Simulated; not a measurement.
# Run report: LuNi$_{2}$Si$_{2}$, single-point calculation

System: LuNi$_{2}$Si$_{2}$ (5 atoms in the cell).
Method: DFT, r2SCAN, plane waves, PAW, spin-polarised.

The structure was built on a prototype by a generator; it need not be a known phase. Figures and captions count atoms from 1; the log counts them from 0 in places.

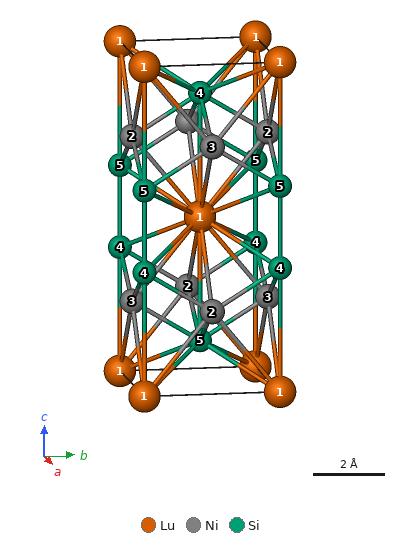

Figure 1. The structure (ball-and-stick view of the cell 2 times as large as that of the calculation, set on its symmetry axes, seen slightly off an axis; atoms are numbered from 1 in the order of the input). An atom can appear more than once, as a periodic image.

## Summary

```tsv
quantity	value
outcome	converged
space group (tolerance 0.01 Å)	I4/mmm (139)
electrons treated	69
free energy	−27716.6329 eV
Fermi energy	15.041 eV
net moment of the cell	0.00 μB
integrated absolute moment	0.00 μB
pressure	−2.53 GPa
largest force (length of the vector)	0.212 eV/Å
hardware	8 threads of Arm Neoverse V2, 24 GiB of memory available, shared host
wall time	23 s (CPU time 2.9 min)
peak memory	0.85 GiB
```

## Notes

Settings chosen away from the usual ones: scf.convergence.dr2_threshold = 1e-05, hamiltonian.xc = "r2scan", scf.occupations.method = "methfessel_paxton", scf.occupations.width = 0.15. These settings are looser than, or depart from, a standard set-up, so the numbers are not reference values for this system. Warnings of the run: the cutoff is below the recommended one; the SCF threshold is loose for the printed forces; some starting moments were not kept; the state was not tested for a lower one; the SCF threshold is looser than advised for the printed stress.

## Input
```yaml
crystal:
  lattice:
    - [-1.951449876599, 1.951449876599, 4.752594707186]
    - [1.951449876599, -1.951449876599, 4.752594707186]
    - [1.951449876599, 1.951449876599, -4.752594707186]
  atoms:
    - { symbol: Lu, position: [-4.78169155554e-20, -4.78169155554e-20, -3.195928280963e-34] }
    - { symbol: Ni, position: [0.75, 0.25, 0.5], spin: 0.8 }
    - { symbol: Ni, position: [0.25, 0.75, 0.5], spin: -0.8 }
    - { symbol: Si, position: [0.3755432544843, 0.3755432544843, 3.073824426953e-18] }
    - { symbol: Si, position: [0.6244567455157, 0.6244567455157, 5.409881134102e-18] }
basis:
  ecutwfc: 420
  ecutrho_ratio: 4
kpoints:
  mp_grid: { grid: [8, 8, 8] }
hamiltonian:
  xc: r2scan
scf:
  occupations: { method: methfessel_paxton, width: 0.15 }
  convergence: { dr2_threshold: 1.0e-05 }
output:
  forces: true
  stress: true
magnetization:
  spin_polarized: true
```

Launched with:
```bash
dft run input.yaml --threads 8 --pin off --max-ram 12288MiB --backend cpu --events-out ev --progress --plain --runs-dir out
```

## What the program printed
```
Warning: basis.ecutwfc = 420 eV is below the records' recommended 500 eV, and the density's cutoff is lower with it unless basis.ecutrho_ratio is high enough to keep the records' density cutoff: compare with a run at a higher cutoff
Warning: basis.ecutrho_ratio = 4 (ecutrho = 1680 eV) is below the records' recommended 2000 eV
Warning: scf.convergence.dr2_threshold = 1e-5 eV is looser than this run's default, which is 1e-7 eV or tighter. The error in the forces grows as the threshold's square root, so leave the key out unless less accurate forces are enough
Warning: output.stress: scf.convergence.dr2_threshold = 1e-5 eV is looser than the 5e-10 eV advised for a printed stress (1e-10 eV for each atom of the cell: 5). What an SCF threshold leaves in a stress goes as its square root, and in the free energy as the threshold itself, and one threshold admits the most on a small cell: of the crystals measured, under no hybrid functional and no lock of the moments, on runs that ended without the residual-converged pass, on stresses that held no estimate of that error, the worst erred by over 100 MPa in a component at 1e-7 eV an atom and by under 5 at 1e-10. Set scf.convergence.dr2_threshold to 5e-10 eV or tighter. The threshold is an SCF's pass mark: one that does not reach it within its budget of iterations ends unconverged, or closes short of it on a stop that the run arms, and scf.convergence.dr2_threshold's page says what that costs each kind of run
Engine: dft, aarch64-unknown-linux-gnu
Pseudopotentials: kind: paw
Pseudopotential: Lu, paw, valence charge 25, recommended cutoff 500 eV (meta_gga), Lu.paw
Pseudopotential: Ni, paw, valence charge 18, recommended cutoff 500 eV (meta_gga), Ni.paw
Pseudopotential: Si, paw, valence charge 4, recommended cutoff 500 eV (meta_gga), Si.paw
Functional definition: r2SCAN
  parameter k0 = 0.174
  parameter k1 = 0.065
  parameter a1 = 4.9479
  exchange = r2scan_x(k0 = k0, k1 = k1, a1 = a1)
  correlation = r2scan_c
Crystal: 5 atoms, lattice volume = 72.395 Å³
Basis set: ecut = 420 eV, 1403 PW (Γ), exchange–correlation on 160×160×160 points (64 copies of the dense FFT grid, shifted against one another)
Bands: 43, of which v1, the nominal top of the filled ones, is band 35 counted from 1 (34 counted from 0)
Symmetry: 8 space group operations
Space group: I-4m2 (ITA 119), of the structure as read, at distance tolerance 4.2e-5 Å
Magnetic group: BNS 139.538 (UNI 1198), of the structure as read, at distance tolerance 4.2e-5 Å
k-points: 59 of 512 (time reversal used)
Non-local potential: Lu, projectors of the file, l = 0: 3, l = 1: 2, l = 2: 2, l = 3: 3
Non-local potential: Ni, projectors of the file, l = 0: 3, l = 1: 2, l = 2: 3, l = 3: 1
Non-local potential: Si, projectors of the file, l = 0: 2, l = 1: 2, l = 2: 2
PAW form: soft (Blöchl's): semilocal exchange-correlation on the pseudo side does not see the compensation charge
PAW frozen core: Lu, regenerated for the run's functional (the file was generated under x = pbe(κ = 0.804, μ = 0.2195149727645171), c = pbe(β = 0.06672455060314922))
PAW frozen core: Ni, regenerated for the run's functional (the file was generated under x = pbe(κ = 0.804, μ = 0.2195149727645171), c = pbe(β = 0.06672455060314922))
PAW frozen core: Si, regenerated for the run's functional (the file was generated under x = pbe(κ = 0.804, μ = 0.2195149727645171), c = pbe(β = 0.06672455060314922))
PAW one-centre angular grid: Lu, 974 points (default); XC on 160 Gauss nodes
PAW one-centre angular grid: Ni, 590 points (default); XC on 160 Gauss nodes
PAW one-centre angular grid: Si, 302 points (default); XC on 160 Gauss nodes
Initial density: superposition of atomic densities (chi_scale 0.1, normalization cell, long waves kept (reshape's long-wave potential 0.00 eV rms))
Starting moments: Σ|m| = 1.6 μB on 2 of 5 sites
Starting magnetic order: antiferromagnet; an inversion exchanges its spin sublattices: spin-degenerate at every k-point
Initial wavefunctions: pseudopotential atomic-orbital guess
Functional: x = r2scan, c = r2scan; τ floored in thin density (d = 2e-4 eV/Å³)
SCF iter   1: F=—  HF=-27716.771983 eV  |F-HF|=—  |Δ(HF+E_count)|=         —  Δρ=7.61e-2 (↑7.61e-2 ↓7.61e-2)  dr2=1.25e1  dr2_τ=3.34e-2  dr2_m=7.80e-2  M=0.000 μB ∫|m|=1.370 μB  β_m=0.30  ethr=3.10e-3  ⟨swp⟩=6.7  Hψ=23036  notcnv=0  defer=8
Mixer restart at iter 1: flushing history
preconditioner: auto → Kerker (q_TF=auto, 2.707 Å⁻¹)  [metal: Δε(μ)=0.016 eV  Ē_g=11.008 eV  σ=0.150 eV  W_gap=0.06  n_scr=32 (ndim 8)  ℏωp=31.2 eV  f_vac=0.000  D(μ)=4.68/eV (n_scr^D=36)]
spin=Collinear: Kerker preconditioning applied to the charge; magnetization (m = ρ↑ − ρ↓) channel mixes plain (no charge-response kernel on spin).
SCF iter   2: F=—  HF=-27712.963669 eV  |F-HF|=—  |Δ(HF+E_count)|=    3.81e0  Δρ=2.50e-2 (↑2.50e-2 ↓2.49e-2)  dr2=5.47e-1  dr2_τ=1.33e-2  dr2_m=1.29e-1  M=0.000 μB ∫|m|=1.174 μB  β_m=0.30  ethr=3.10e-3  ⟨swp⟩=4.2  Hψ=13310  notcnv=0  defer=256  κ⁻¹=1.0e0(r=1)
SCF iter   3: F=—  HF=-27714.076717 eV  |F-HF|=—  |Δ(HF+E_count)|=    1.11e0  Δρ=2.01e-2 (↑2.01e-2 ↓2.01e-2)  dr2=2.95e-1  dr2_τ=2.32e-3  dr2_m=1.48e-1  M=0.000 μB ∫|m|=1.068 μB  β_m=0.30  ethr=7.92e-4  ⟨swp⟩=2.9  Hψ=10850  notcnv=0  defer=266  κ⁻¹=3.5e-3(r=2)
SCF iter   4: F=—  HF=-27715.433518 eV  |F-HF|=—  |Δ(HF+E_count)|=         —  Δρ=3.40e-2 (↑3.40e-2 ↓3.40e-2)  dr2=4.98e-1  dr2_τ=3.65e-3  dr2_m=6.35e-1  M=0.000 μB ∫|m|=0.516 μB  β_m=0.30  ethr=4.28e-4  ⟨swp⟩=2.7  Hψ=8959  notcnv=0  defer=266
Mixer restart at iter 4: flushing history
SCF iter   5: F=—  HF=-27715.976253 eV  |F-HF|=—  |Δ(HF+E_count)|=   5.43e-1  Δρ=2.80e-2 (↑2.80e-2 ↓2.80e-2)  dr2=3.56e-1  dr2_τ=2.58e-3  dr2_m=4.51e-1  M=0.000 μB ∫|m|=0.410 μB  β_m=0.30  ethr=4.28e-4  ⟨swp⟩=2.3  Hψ=8085  notcnv=0  defer=266  κ⁻¹=1.0e0(r=1)
SCF iter   6: F=—  HF=-27716.652478 eV  |F-HF|=—  |Δ(HF+E_count)|=   6.76e-1  Δρ=6.05e-3 (↑6.04e-3 ↓6.05e-3)  dr2=1.96e-1  dr2_τ=3.37e-4  dr2_m=4.54e-3  M=0.000 μB ∫|m|=0.090 μB  β_m=0.30  ethr=4.28e-4  ⟨swp⟩=3.1  Hψ=12664  notcnv=0  defer=276  κ⁻¹=1.2e-2(r=2)
SCF iter   7: F=—  HF=-27716.588168 eV  |F-HF|=—  |Δ(HF+E_count)|=   6.43e-2  Δρ=4.81e-3 (↑4.81e-3 ↓4.81e-3)  dr2=1.18e-1  dr2_τ=1.37e-4  dr2_m=2.10e-3  M=0.000 μB ∫|m|=0.062 μB  β_m=0.30  ethr=2.84e-4  ⟨swp⟩=1.6  Hψ=5777  notcnv=0  defer=276  κ⁻¹=9.2e-3(r=3)
SCF iter   8: F=—  HF=-27716.647669 eV  |F-HF|=—  |Δ(HF+E_count)|=   5.95e-2  Δρ=4.80e-3 (↑4.76e-3 ↓4.80e-3)  dr2=2.88e-2  dr2_τ=1.59e-4  dr2_m=4.76e-3  M=-0.000 μB ∫|m|=0.052 μB  β_m=0.30  ethr=1.71e-4  ⟨swp⟩=2.8  Hψ=10364  notcnv=0  defer=272  κ⁻¹=1.0e-3(r=4)
SCF iter   9: F=—  HF=-27716.648066 eV  |F-HF|=—  |Δ(HF+E_count)|=   3.98e-4  Δρ=3.86e-3 (↑3.85e-3 ↓3.86e-3)  dr2=1.99e-2  dr2_τ=6.09e-5  dr2_m=3.11e-3  M=-0.000 μB ∫|m|=0.045 μB  β_m=0.30  ethr=4.18e-5  ⟨swp⟩=1.8  Hψ=7515  notcnv=0  defer=264  κ⁻¹=2.5e-4(r=5)
SCF iter  10: F=—  HF=-27716.646656 eV  |F-HF|=—  |Δ(HF+E_count)|=   1.41e-3  Δρ=8.05e-4 (↑7.96e-4 ↓8.05e-4)  dr2=8.01e-4  dr2_τ=1.57e-5  dr2_m=1.68e-4  M=0.000 μB ∫|m|=0.008 μB  β_m=0.30  ethr=2.88e-5  ⟨swp⟩=2.4  Hψ=7939  notcnv=0  defer=264  κ⁻¹=8.6e-5(r=6)
SCF iter  11: F=—  HF=-27716.648609 eV  |F-HF|=—  |Δ(HF+E_count)|=   1.95e-3  Δρ=5.35e-4 (↑5.35e-4 ↓5.32e-4)  dr2=3.22e-4  dr2_τ=2.32e-6  dr2_m=8.88e-5  M=0.000 μB ∫|m|=0.005 μB  β_m=0.30  ethr=1.16e-6  ⟨swp⟩=2.2  Hψ=9273  notcnv=0  defer=264  κ⁻¹=7.4e-5(r=7)
SCF iter  12: F=—  HF=-27716.633352 eV  |F-HF|=—  |Δ(HF+E_count)|=         —  Δρ=1.87e-3 (↑1.87e-3 ↓1.87e-3)  dr2=7.76e-3  dr2_τ=7.62e-6  dr2_m=2.60e-6  M=0.000 μB ∫|m|=0.005 μB  β_m=0.30  ethr=4.66e-7  ⟨swp⟩=3.1  Hψ=11231  notcnv=0  defer=264
Mixer restart at iter 12: flushing history
iteration 12: the input's own smearing fills from here on; a Gaussian of 0.15 eV has filled iterations ahead of it
SCF iter  13: F=—  HF=-27716.633074 eV  |F-HF|=—  |Δ(HF+E_count)|=   2.78e-4  S|Δr|=    0.00e0  Δρ=2.19e-4 (↑2.19e-4 ↓2.18e-4)  dr2=9.82e-5  dr2_τ=5.29e-6  dr2_m=1.75e-6  M=0.000 μB ∫|m|=0.004 μB  β_m=0.30  ethr=4.66e-7  ⟨swp⟩=2.7  Hψ=10145  notcnv=0  defer=264  κ⁻¹=1.0e0(r=1)
SCF iter  14: F=—  HF=-27716.633011 eV  |F-HF|=—  |Δ(HF+E_count)|=   6.36e-5  S|Δr|=    0.00e0  Δρ=6.46e-4 (↑6.45e-4 ↓6.46e-4)  dr2=1.07e-3  dr2_τ=8.33e-7  dr2_m=1.23e-6  M=0.000 μB ∫|m|=0.003 μB  β_m=0.30  ethr=1.42e-7  ⟨swp⟩=2.9  Hψ=9963  notcnv=0  defer=264  κ⁻¹=1.3e-3(r=2)
SCF iter  15: F=—  HF=-27716.632861 eV  |F-HF|=—  |Δ(HF+E_count)|=   1.50e-4  S|Δr|=    0.00e0  Δρ=8.70e-5 (↑8.70e-5 ↓8.68e-5)  dr2=2.50e-5  dr2_τ=6.12e-8  dr2_m=6.82e-7  M=0.000 μB ∫|m|=0.002 μB  β_m=0.30  ethr=1.42e-7  ⟨swp⟩=2.0  Hψ=8157  notcnv=0  defer=264  κ⁻¹=1.4e-4(r=3)
SCF iter  16: F=—  HF=-27716.632884 eV  |F-HF|=—  |Δ(HF+E_count)|=   2.26e-5  S|Δr|=    0.00e0  Δρ=1.88e-4 (↑1.88e-4 ↓1.88e-4)  dr2=6.54e-5  dr2_τ=8.15e-8  dr2_m=4.01e-7  M=0.000 μB ∫|m|=0.001 μB  β_m=0.30  ethr=1.45e-8  ⟨swp⟩=6.0  Hψ=25325  notcnv=0  κ⁻¹=6.1e-5(r=4)
iter 17 did not close the SCF: its close was put off for a magnetic moment that had not settled (scf_convergence_deferred on its scf_iter line)
SCF iter  17: F=-27716.632889 eV  HF=-27716.632890 eV  |F-HF|=1.32e-6  |Δ(HF+E_count)|=   6.41e-6  S|Δr|=    0.00e0  Δρ=4.32e-5 (↑4.32e-5 ↓4.16e-5)  dr2=4.20e-6  dr2_τ=1.00e-8  dr2_m=1.76e-7  M=0.000 μB ∫|m|=0.001 μB  β_m=0.33  ethr=1.45e-8  ⟨swp⟩=4.1  Hψ=24592  notcnv=0  κ⁻¹=8.6e-6(r=5)
iter 18 did not close the SCF: its close was put off for a magnetic moment that had not settled (scf_convergence_deferred on its scf_iter line)
SCF iter  18: F=-27716.632889 eV  HF=-27716.632890 eV  |F-HF|=4.27e-7  |Δ(HF+E_count)|=   4.05e-7  S|Δr|=    0.00e0  Δρ=5.70e-5 (↑5.42e-5 ↓5.70e-5)  dr2=5.19e-6  dr2_τ=8.02e-9  dr2_m=3.74e-8  M=0.000 μB ∫|m|=0.000 μB  β_m=0.40  ethr=6.08e-9  ⟨swp⟩=3.2  Hψ=21267  notcnv=0  κ⁻¹=7.4e-6(r=6)
iter 19 did not close the SCF: its close was put off for a magnetic moment that had not settled (scf_convergence_deferred on its scf_iter line)
SCF iter  19: F=-27716.632890 eV  HF=-27716.632892 eV  |F-HF|=1.54e-6  |Δ(HF+E_count)|=   1.98e-6  S|Δr|=    0.00e0  Δρ=4.28e-5 (↑4.28e-5 ↓4.26e-5)  dr2=3.58e-6  dr2_τ=3.68e-9  dr2_m=1.31e-8  M=0.000 μB ∫|m|=0.000 μB  β_m=0.43  ethr=6.08e-9  ⟨swp⟩=3.1  Hψ=19522  notcnv=0  κ⁻¹=1.9e-6(r=7)
iter 20 did not close the SCF: its close was put off for a magnetic moment that had not settled (scf_convergence_deferred on its scf_iter line)
SCF iter  20: F=-27716.632891 eV  HF=-27716.632892 eV  |F-HF|=4.56e-7  |Δ(HF+E_count)|=   1.75e-7  S|Δr|=    0.00e0  Δρ=2.15e-5 (↑2.12e-5 ↓2.15e-5)  dr2=9.15e-7  dr2_τ=1.06e-9  dr2_m=9.96e-9  M=0.000 μB ∫|m|=0.000 μB  β_m=1.20  ethr=5.19e-9  ⟨swp⟩=3.0  Hψ=18038  notcnv=0  κ⁻¹=7.3e-7(r=8)
SCF iter  21: F=-27716.632892 eV  HF=-27716.632892 eV  |F-HF|=2.95e-8  |Δ(HF+E_count)|=   3.63e-8  S|Δr|=    0.00e0  Δρ=6.10e-6 (↑6.10e-6 ↓6.01e-6)  dr2=7.42e-8  dr2_τ=2.61e-10  dr2_m=9.71e-12  M=0.000 μB ∫|m|=0.000 μB  ethr=1.33e-9  ⟨swp⟩=2.9  Hψ=14633  notcnv=0
SCF 1 converged in 21 iterations: F = -27716.632892 eV  dr2 = 7.42e-8
  greatest PAW one-centre occupation: 1.001 electrons in one spin orbital (limit 2), on the Ni atom at site 1 (counted from 0), in its partial waves of l = 1
```

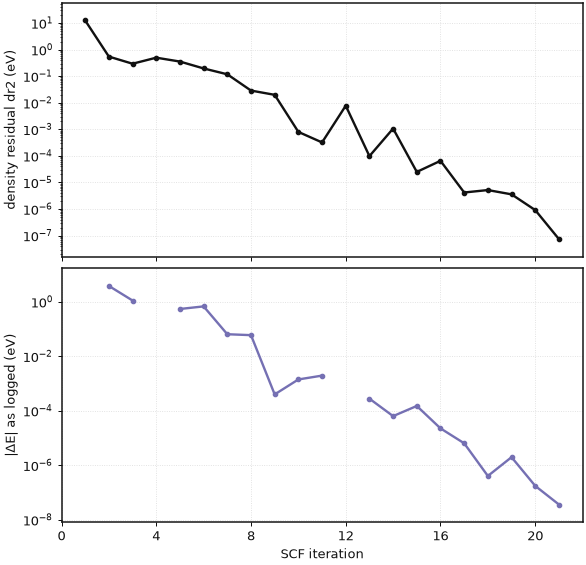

Figure 2. Convergence of the self-consistent field: density residual dr2 and size of the energy change against the SCF iteration. The residual falls unevenly and jumps up by a factor of two or more 3 times on the way down.

```
WARN: the starting moments were not kept: the SCF closed with an absolute magnetisation of 5.8e-5 μB, where they sum to 1.6 μB in size (2 sites). That is at most 0.1 of that sum. Measured as dr2_m measures the in/out step, that magnetisation stands 3.3e-9 eV from none, at or under the dr2_threshold of 1.0e-5 eV: it is no larger than a step whose dr2_m would equal this threshold. The system may hold no moment; this SCF shows only that its start led to no more than that. To try another start: raise the starting moments (crystal.atoms[].spin, magnetization.per_species, magnetization.initial_magnetization, or on a non-collinear deck that types none of these the spinor_matrix: blocks that start its atoms; where the total moment is fixed, keep their sum and leave initial_magnetization as it is; typed ones take the place of any that the run laid by itself, positive ones on a crystal's lanthanoids without a Hubbard term where scf.initial_density.shell_occupations: [] is typed) or, if the notice of its spin-set hold's release reads "site moments contracting" or "site moments show no strong build", lengthen the hold (scf.mixing.spin_hold: { on: { confirm: 4 } }). Each may lead to a state that holds a moment. A second SCF, from the converged charge density, with the starting moments and any scf.initial_density.shell_occupations laid on it anew, would have followed, and was not run: the deck does not ask for one (magnetization.retry_lost_moments is false, the default). To let it run, set magnetization.retry_lost_moments: true and run the deck again, where that key's refused combinations let it; where memory then withholds it, that run's warning says so.
this state was not tested for a lower state beside it, because cold or Methfessel-Paxton smearing, or corrected tetrahedra, fill the levels in a way that the test cannot read (fill_not_monotonic; see scf.lower_state_search)
SCF converged after 21 iterations
Magnetization: 0.0000 μB (34.5000 up, 34.5000 down)
Absolute magnetization: 0.0001 μB (∫|ρ↑−ρ↓|, with the PAW one-centre terms)
Spin contamination: 0.0000 ħ² per cell (⟨S²⟩ above its minimum at these occupations)
Per-site moments (μB) at R_I (Å): [(4.5338804714094736e-7, 1.2385834801280238), (2.5383249317005288e-5, 0.9435482059487659), (-2.037123798174152e-5, 0.9435482059487659), (3.054178756341438e-8, 0.9435482059487659), (3.054178752305295e-8, 0.9435482059487659)]
Free energy (F): -27716.632892 eV
Harris-Foulkes:  -27716.632892 eV  (|F-HF|=2.95e-8)
Internal energy: -27716.632504 eV  (E = F + TS)
E sigma→0 (E₀):  -27716.632795 eV
Entropy (-TS):   -0.000388 eV (-0.078 meV/atom)
Fermi energy:    15.041359 eV
--- Per-component energies (eV) ---
  E_band       = -637.841902
  E_kinetic    = 1076.094460
  E_local      = -15362.884193  (includes V_loc(G=0)·N_el)
  E_nonlocal   = 1895.656665
  E_hartree    = 6556.232784
  E_xc         = -480.305770
  E_vxc        = -634.098089  (∫ρ·V_xc dr)
  E_paw        = -11710.671737  (= ΣΔE_a)
  E_vpaw       = -763.179942  (= ΣTr[D̂ρ^β])
  E_aug_tail   = 0.001172  (compensation charges beyond the density's cutoff)
  E_vtau       = 38.143350  (kinetic-family band-sum trace: ∫τ·v_τ [+ j·A + Jᵃ·Aᵃ] dr)
  E_ewald      = -9690.680405
  E_core_change = -0.075480  (= ΣΔE_core)
  E_smearing   = -0.000388  (= −TS)
  E_closure    = 0.000000  (closes the sum)
  Σ components = -27716.632892   (vs F -27716.632892, Δ=0.00e0)
--- Forces (eV/Å), atoms counted from 1 ---
  atom   1  Lu     0.00000000    -0.00000000     0.00000000
  atom   2  Ni    -0.00000000     0.00000000     0.00000000
  atom   3  Ni     0.00000000     0.00000000     0.00000000
  atom   4  Si     0.00000000     0.00000000    -0.21226535
  atom   5  Si    -0.00000000     0.00000000     0.21226535
  max |Σ_I F_I| component: 1.32e-23 eV/Å
--- Stress (GPa, compression-positive) ---
       -2.572890       0.000000       0.000000
        0.000000      -2.572890       0.000000
        0.000000       0.000000      -2.442550
  P = ⅓ Tr σ = -2.5294 GPa (-25.294 kbar)
```
